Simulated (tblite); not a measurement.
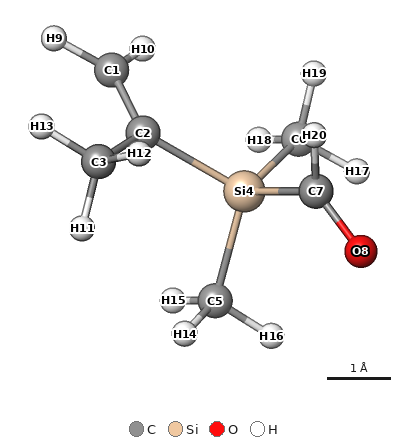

Fig. 1: The structure as given in the input (ball-and-stick view, seen at a tilt; atoms are numbered from 1 in the order of the input).

# Run report: C$_{6}$H$_{12}$OSi, geometry relaxation (part 1 of 2)

System: C$_{6}$H$_{12}$OSi, SMILES C=C(C)[Si](C)(C)C=O.
Method: GFN2-xTB geometry optimisation, gas phase (tblite 0.8.0).

It belongs to a series of runs on one base structure; here: CH2 replaced by C=O.

What the program printed
```
step      E/eV     max force
  0    -671.02286    1.493
  1    -671.10322    0.944
  2    -671.14479    0.516
  3    -671.16177    0.350
  4    -671.16930    0.295
  5    -671.17418    0.162
  6    -671.17961    0.192
  7    -671.18232    0.194
  8    -671.18515    0.118
  9    -671.18661    0.074
 10    -671.18745    0.061
 11    -671.18801    0.071
 12    -671.18860    0.065
 13    -671.18919    0.062
 14    -671.18972    0.067
 15    -671.19018    0.055
 16    -671.19069    0.071
 17    -671.19133    0.071
 18    -671.19203    0.070
 19    -671.19267    0.066
 20    -671.19318    0.052
 21    -671.19360    0.048
 22    -671.19396    0.053
 23    -671.19426    0.047
 24    -671.19451    0.040
 25    -671.19475    0.040
 26    -671.19501    0.042
 27    -671.19530    0.054
 28    -671.19562    0.053
 29    -671.19598    0.057
 30    -671.19639    0.048
 31    -671.19675    0.042
 32    -671.19698    0.032
 33    -671.19710    0.026
 34    -671.19718    0.025
 35    -671.19728    0.028
 36    -671.19741    0.036
 37    -671.19757    0.036
 38    -671.19773    0.029
 39    -671.19787    0.029
 40    -671.19798    0.027
 41    -671.19807    0.022
 42    -671.19814    0.022
 43    -671.19823    0.023
 44    -671.19835    0.037
 45    -671.19855    0.058
 46    -671.19884    0.066
 47    -671.19917    0.049
 48    -671.19948    0.032
 49    -671.19977    0.047
 50    -671.20015    0.078
 51    -671.20068    0.091
 52    -671.20116    0.105
 53    -671.20102    0.288
 54    -671.20193    0.063
 55    -671.20226    0.055
 56    -671.20319    0.075
 57    -671.20346    0.055
 58    -671.20372    0.029
 59    -671.20383    0.058
 60    -671.20402    0.054
 61    -671.20419    0.077
 62    -671.20437    0.031
 63    -671.20445    0.040
 64    -671.20455    0.029
 65    -671.20464    0.027
 66    -671.20477    0.021
 67    -671.20486    0.022
 68    -671.20494    0.041
 69    -671.20502    0.033
 70    -671.20513    0.034
 71    -671.20525    0.017
 72    -671.20530    0.018
 73    -671.20540    0.023
 74    -671.20551    0.025
 75    -671.20571    0.040
 76    -671.20592    0.039
 77    -671.20610    0.174
 78    -671.20642    0.057
 79    -671.20673    0.038
 80    -671.20706    0.028
 81    -671.20750    0.037
 82    -671.20759    0.025
 83    -671.20770    0.028
 84    -671.20781    0.028
 85    -671.20795    0.027
 86    -671.20806    0.027
 87    -671.20814    0.018
 88    -671.20819    0.047
 89    -671.20824    0.026
 90    -671.20831    0.029
 91    -671.20837    0.027
 92    -671.20840    0.022
 93    -671.20846    0.018
 94    -671.20853    0.022
 95    -671.20862    0.026
 96    -671.20870    0.021
 97    -671.20875    0.031
 98    -671.20878    0.014
 99    -671.20881    0.043
100    -671.20886    0.029
101    -671.20901    0.028
102    -671.20921    0.049
103    -671.20948    0.045
104    -671.20875    0.332
105    -671.20979    0.047
106    -671.20995    0.028
107    -671.20940    0.367
108    -671.21042    0.030
109    -671.21060    0.025
110    -671.21077    0.197
111    -671.21100    0.053
112    -671.21111    0.045
113    -671.21163    0.093
114    -671.21187    0.044
115    -671.21211    0.089
116    -671.21220    0.056
117    -671.21232    0.040
118    -671.21243    0.055
119    -671.21261    0.045
120    -671.21270    0.034
121    -671.21281    0.024
122    -671.21298    0.031
123    -671.21337    0.045
124    -671.21405    0.065
125    -671.21417    0.247
126    -671.19576    1.134
127    -671.21526    0.043
128    -671.21558    0.045
129    -671.21634    0.056
130    -671.21658    0.054
131    -671.21684    0.064
132    -671.21713    0.052
133    -671.21724    0.025
134    -671.21734    0.022
135    -671.21740    0.019
136    -671.21745    0.019
137    -671.21750    0.020
138    -671.21758    0.024
139    -671.21769    0.028
140    -671.21784    0.031
141    -671.21804    0.038
142    -671.21829    0.042
143    -671.21854    0.046
144    -671.21874    0.043
145    -671.21888    0.044
146    -671.21904    0.051
147    -671.21923    0.066
148    -671.21942    0.078
149    -671.21961    0.081
150    -671.21982    0.080
151    -671.22012    0.072
152    -671.22050    0.077
153    -671.22089    0.036
154    -671.22075    0.257
155    -671.22134    0.038
156    -671.22143    0.043
157    -671.22172    0.027
158    -671.22198    0.055
159    -671.22213    0.030
160    -671.22233    0.024
161    -671.22244    0.044
162    -671.22256    0.031
163    -671.22268    0.034
164    -671.22278    0.021
165    -671.22284    0.026
166    -671.22288    0.028
167    -671.22292    0.022
168    -671.22296    0.015
169    -671.22300    0.014
170    -671.22304    0.024
171    -671.22308    0.014
172    -671.22312    0.020
173    -671.22318    0.019
174    -671.22327    0.021
175    -671.22340    0.040
176    -671.22355    0.039
177    -671.22368    0.040
178    -671.22379    0.020
179    -671.22390    0.024
180    -671.22400    0.019
181    -671.22409    0.022
182    -671.22416    0.029
183    -671.22421    0.039
184    -671.22427    0.039
185    -671.22431    0.030
186    -671.22435    0.016
187    -671.22438    0.010
188    -671.22441    0.010
189    -671.22443    0.011
190    -671.22445    0.011
191    -671.22447    0.011
192    -671.22450    0.013
193    -671.22455    0.029
194    -671.22463    0.024
195    -671.22472    0.028
196    -671.22481    0.023
197    -671.22491    0.022
198    -671.22507    0.043
199    -671.22527    0.028
200    -671.22551    0.057
201    -671.22566    0.024
202    -671.22569    0.035
203    -671.22573    0.013
204    -671.22576    0.014
205    -671.22577    0.012
206    -671.22579    0.005
```

Trajectory as extended XYZ (Å, eV, eV/Å), 11 of the 207 frames kept, from step=0 to step=206
```
20
Properties=species:S:1:pos:R:3:forces:R:3 step=0 energy=-671.02286
C     1.5737   -0.7648    1.5180   -0.7110   0.4520  -1.0900
C     1.1590   -0.3803    0.2828    0.4170  -0.2820   1.4060
C     2.0675   -0.4979   -0.9112   -0.1890  -0.0810  -0.1470
Si   -0.5880    0.3214   -0.0654    0.7070  -0.9200   0.7640
C    -1.5264   -0.9601   -1.0681   -0.2160  -0.0050  -0.8410
C    -1.5099    0.6015    1.5564    0.0290   0.2540   0.6900
C    -0.4397    1.9568   -0.9996   -0.5840  -0.2370  -0.3350
O    -1.2967    2.2408   -1.8097    0.6990   0.5180   0.1920
H     2.5682   -1.1642    1.6855   -0.2030   0.0580  -0.0430
H     0.9257   -0.6983    2.4022    0.4080   0.0040  -0.6490
H     1.6145   -1.1519   -1.6748    0.1300   0.3140   0.2860
H     2.2347    0.4864   -1.3593   -0.1030  -0.1600   0.0140
H     3.0310   -0.9132   -0.6430    0.1430  -0.0820   0.0870
H    -1.0255   -1.1299   -2.0384   -0.4090  -0.0050   0.4430
H    -1.5863   -1.9038   -0.5412    0.0070  -0.0920  -0.0140
H    -2.5476   -0.6134   -1.2611    0.2770  -0.1720  -0.0850
H    -2.4976    1.0192    1.3668    0.0770  -0.0630   0.1200
H    -1.6308   -0.3407    2.1094    0.0230   0.4270  -0.2190
H    -0.9614    1.3106    2.2002   -0.3400  -0.3620  -0.2130
H     0.4303    2.5926   -0.7526   -0.1640   0.4340  -0.3650
20
Properties=species:S:1:pos:R:3:forces:R:3 step=21 energy=-671.19360
C     1.5928   -0.7524    1.4929    0.0160  -0.0060   0.0060
C     1.1791   -0.3785    0.2889   -0.0190  -0.0080   0.0130
C     2.0887   -0.4941   -0.9006   -0.0200  -0.0050  -0.0090
Si   -0.5884    0.2489   -0.0221    0.0030   0.0270  -0.0260
C    -1.5547   -0.9857   -1.1019    0.0000   0.0020  -0.0120
C    -1.5191    0.6198    1.5999    0.0060  -0.0030   0.0010
C    -0.4503    1.9202   -0.9921    0.0150  -0.0230   0.0260
O    -1.2410    2.2769   -1.8284    0.0290  -0.0010   0.0060
H     2.5842   -1.1468    1.6579    0.0250   0.0180   0.0200
H     0.9643   -0.6843    2.3643   -0.0050  -0.0030  -0.0250
H     1.6426   -1.1404   -1.6536   -0.0140  -0.0390  -0.0060
H     2.2420    0.4787   -1.3652   -0.0100   0.0330   0.0340
H     3.0557   -0.9043   -0.6169    0.0030   0.0110  -0.0060
H    -1.0661   -1.1404   -2.0602   -0.0050  -0.0080   0.0090
H    -1.6408   -1.9522   -0.6118   -0.0180   0.0130  -0.0210
H    -2.5568   -0.6203   -1.3077    0.0100  -0.0060   0.0140
H    -2.4986    1.0450    1.3982    0.0220  -0.0020  -0.0060
H    -1.6688   -0.2907    2.1727    0.0010   0.0120   0.0000
H    -0.9766    1.3222    2.2264   -0.0030  -0.0090  -0.0110
H     0.4068    2.5893   -0.7437   -0.0350  -0.0050  -0.0090
20
Properties=species:S:1:pos:R:3:forces:R:3 step=41 energy=-671.19807
C     1.6115   -0.7434    1.5040   -0.0060  -0.0020  -0.0020
C     1.1782   -0.4006    0.2976   -0.0090   0.0040  -0.0010
C     2.0793   -0.4875   -0.8999    0.0030  -0.0040  -0.0030
Si   -0.5929    0.2114   -0.0231   -0.0170  -0.0010   0.0140
C    -1.5794   -0.9906   -1.1217    0.0040   0.0030   0.0100
C    -1.5099    0.6197    1.5976    0.0030  -0.0060  -0.0050
C    -0.4346    1.8867   -0.9763   -0.0030   0.0060  -0.0030
O    -1.1822    2.2344   -1.8551    0.0120   0.0000  -0.0170
H     2.6187   -1.0929    1.6774   -0.0020   0.0030  -0.0180
H     0.9783   -0.6922    2.3728   -0.0050   0.0050   0.0020
H     1.6448   -1.1486   -1.6474    0.0040  -0.0110  -0.0100
H     2.1926    0.4938   -1.3589   -0.0070   0.0060  -0.0010
H     3.0637   -0.8636   -0.6304    0.0100  -0.0020   0.0100
H    -1.0907   -1.1429   -2.0801    0.0020  -0.0020   0.0090
H    -1.6960   -1.9621   -0.6493   -0.0010   0.0030   0.0000
H    -2.5708   -0.5966   -1.3258    0.0060   0.0040   0.0060
H    -2.4801    1.0636    1.3923    0.0110  -0.0080   0.0030
H    -1.6757   -0.2752    2.1895    0.0010   0.0070  -0.0020
H    -0.9473    1.3229    2.2054   -0.0100  -0.0130   0.0010
H     0.3875    2.5743   -0.6718    0.0030   0.0100   0.0060
20
Properties=species:S:1:pos:R:3:forces:R:3 step=62 energy=-671.20437
C     1.6143   -0.7235    1.4936    0.0000   0.0070  -0.0050
C     1.1675   -0.3958    0.2881   -0.0010  -0.0100  -0.0140
C     2.0653   -0.4754   -0.9128   -0.0020   0.0030  -0.0110
Si   -0.6086    0.2109   -0.0225   -0.0060  -0.0200  -0.0030
C    -1.6198   -0.9774   -1.1121    0.0070  -0.0050   0.0010
C    -1.5082    0.5919    1.6135    0.0110   0.0000  -0.0110
C    -0.3857    1.8766   -0.9785   -0.0230   0.0110  -0.0180
O    -0.9047    2.1358   -2.0350    0.0140  -0.0090   0.0160
H     2.6292   -1.0543    1.6561    0.0050  -0.0070   0.0100
H     0.9885   -0.6751    2.3675   -0.0030  -0.0070   0.0060
H     1.6839   -1.2111   -1.6195   -0.0070   0.0030   0.0060
H     2.0911    0.4857   -1.4248    0.0080  -0.0030  -0.0120
H     3.0799   -0.7544   -0.6348   -0.0150   0.0000   0.0070
H    -1.1235   -1.1682   -2.0592    0.0090   0.0110   0.0020
H    -1.7780   -1.9340   -0.6217    0.0030  -0.0010   0.0040
H    -2.5946   -0.5549   -1.3397    0.0120   0.0040   0.0070
H    -2.4774    1.0483    1.4343    0.0070  -0.0090   0.0030
H    -1.6729   -0.3207    2.1782   -0.0090   0.0170   0.0050
H    -0.9333    1.2699    2.2372   -0.0070   0.0010   0.0010
H     0.2817    2.6365   -0.5108   -0.0030   0.0150   0.0070
20
Properties=species:S:1:pos:R:3:forces:R:3 step=82 energy=-671.20759
C     1.6212   -0.7350    1.4829    0.0060  -0.0070   0.0080
C     1.1719   -0.3986    0.2807   -0.0090  -0.0060   0.0130
C     2.0509   -0.4930   -0.9327   -0.0080   0.0010   0.0110
Si   -0.6036    0.2177   -0.0068   -0.0040  -0.0030  -0.0110
C    -1.5975   -0.9715   -1.1088   -0.0050   0.0000   0.0000
C    -1.5061    0.6072    1.6249   -0.0070  -0.0070  -0.0040
C    -0.3991    1.8866   -0.9581   -0.0120   0.0140  -0.0010
O    -0.7259    2.0649   -2.1044    0.0130   0.0060   0.0030
H     2.6302   -1.0846    1.6430    0.0100   0.0030  -0.0070
H     0.9984   -0.6798    2.3590    0.0070   0.0010   0.0030
H     1.6681   -1.2542   -1.6112   -0.0010   0.0020   0.0010
H     2.0519    0.4531   -1.4719    0.0100  -0.0020  -0.0040
H     3.0735   -0.7496   -0.6640   -0.0050  -0.0030   0.0050
H    -1.0868   -1.1516   -2.0503   -0.0020   0.0030   0.0060
H    -1.7562   -1.9314   -0.6251    0.0000   0.0000  -0.0060
H    -2.5705   -0.5507   -1.3462   -0.0070  -0.0140   0.0000
H    -2.4772    1.0551    1.4355   -0.0090   0.0040   0.0030
H    -1.6723   -0.2981    2.1996    0.0020  -0.0090   0.0080
H    -0.9430    1.2955    2.2480    0.0150  -0.0040  -0.0190
H     0.0670    2.7287   -0.3971    0.0050   0.0200  -0.0090
20
Properties=species:S:1:pos:R:3:forces:R:3 step=103 energy=-671.20948
C     1.6228   -0.7335    1.4788    0.0030  -0.0010   0.0100
C     1.1636   -0.3986    0.2800    0.0090   0.0090  -0.0070
C     2.0328   -0.5182   -0.9380    0.0020   0.0030  -0.0010
Si   -0.6082    0.2297   -0.0076    0.0100   0.0280   0.0330
C    -1.5835   -0.9703   -1.1136    0.0070  -0.0020  -0.0100
C    -1.5017    0.6158    1.6293    0.0020   0.0030   0.0000
C    -0.4116    1.9101   -0.9460   -0.0190  -0.0070  -0.0060
O    -0.5692    2.0510   -2.1327    0.0110  -0.0110  -0.0030
H     2.6318   -1.0895    1.6246    0.0050  -0.0070   0.0030
H     1.0143   -0.6723    2.3642   -0.0080   0.0190   0.0040
H     1.6255   -1.2758   -1.6063    0.0270   0.0070  -0.0060
H     2.0571    0.4222   -1.4869   -0.0150  -0.0050   0.0110
H     3.0504   -0.7959   -0.6700   -0.0110  -0.0150  -0.0140
H    -1.0755   -1.1135   -2.0616    0.0030   0.0070  -0.0440
H    -1.6964   -1.9453   -0.6491   -0.0120  -0.0090   0.0220
H    -2.5748   -0.5855   -1.3332   -0.0210  -0.0020   0.0060
H    -2.4804    1.0532    1.4527    0.0020  -0.0260   0.0000
H    -1.6448   -0.2872    2.2146   -0.0130   0.0160  -0.0040
H    -0.9366    1.3170    2.2364    0.0090  -0.0120  -0.0050
H    -0.1207    2.7971   -0.3387    0.0100   0.0050   0.0100
```

Run time: the GFN2-xTB geometry optimisation behind this (20 atoms in its input) took 2.8 s on one thread of Arm Neoverse N1, with a peak memory of 0.18 GiB. The host was shared with other jobs.
